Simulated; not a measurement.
# 1T-PbCl₂ 5 layers from above and from the side

1T-PbCl₂ 5 layers; a = 4.350 Å in the plane. This is the relaxed structure, by PBE with D3(BJ) dispersion.

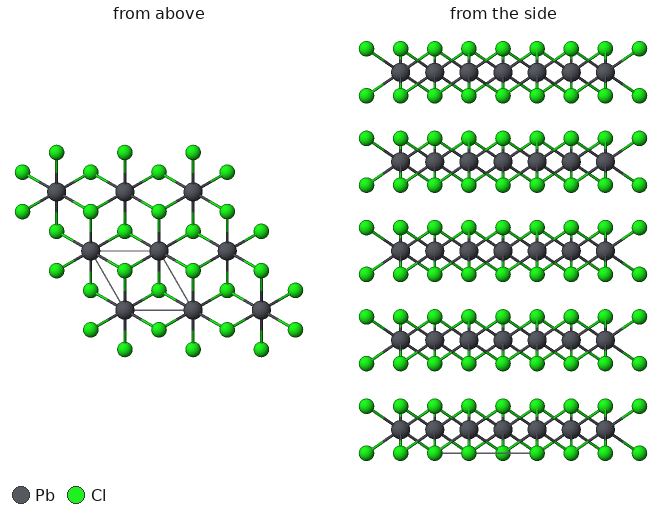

Five layers lie on one another. The gap between them, from the highest nuclei of one to the lowest of the next, measures 2.71 or 2.72 Å, and no bonds cross it. The closest atoms on its two sides are 3.70 Å apart. Around each Pb lie six Cl, at the corners of a distorted octahedron, 2.92–2.93 Å away. Seen from above, the upper and lower neighbours of Pb show at different places, turned by about 60°, which tells the octahedron from a prism.

Run time: 12 min on 4 threads of Arm Neoverse V1, shared host (cell relaxation, PBE-D3(BJ), PbCl2, 15 atoms, k-mesh 12×12×1, cutoff 420 eV).
